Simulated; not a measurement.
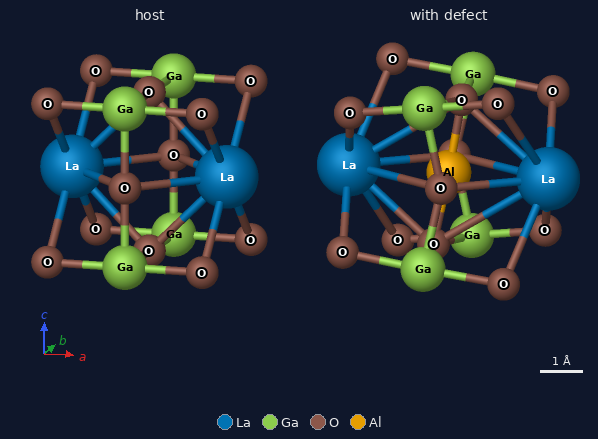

Left: perfect LaGaO$_{3}$. Right: the same region with one point defect, after relaxing the atoms in a supercell of 40 sites. Style: ball-and-stick. Shown: the atoms within 3.8 Å of one point, slightly off an axis.

All numbers below come from DFT, PBEsol, PAW, plane waves. Set-up: plane-wave cutoff 420 eV; k-point mesh 1 × 1 × 1; mesh shifted by (0.25, 0.25, 0.25); collinear spin. Fermi-Dirac smearing of 0.01 eV. A uniform background neutralises the charged cell. The axes drawn are those of the host's conventional cell.

### What kind of defect was made?

An extra aluminium atom is put between the host's atoms (an interstitial).

The charge state of the cell is +2.

### What does the relaxation do around it?

The Al atom starts at a place that has, in the undisturbed host, about 4 O at 1.93 to 1.94 Å, 2 La at 1.93 Å around it and ends with 4 O at 1.81 to 1.82 Å. Of the host's atoms, a lanthanum atom moves furthest from its site, by 0.55 Å. The cell's net moment is 1.00 μB.

Limits of the set-up: the periodic images lie only 7.7 Å apart, so the values are limited by the cell's size; the cell is charged, on a uniform background, and energies carry no finite-size correction.

The PBEsol relaxation behind this (41 atoms in its input) took 2 min of wall time on 7 threads of Arm Neoverse V2. Launch command: `dft run in.yaml --threads 7 --pin off --max-ram 13300MiB --runs-dir r --events-out ev --progress --plain`. The machine was shared, so the time is rough. The program was a development build.
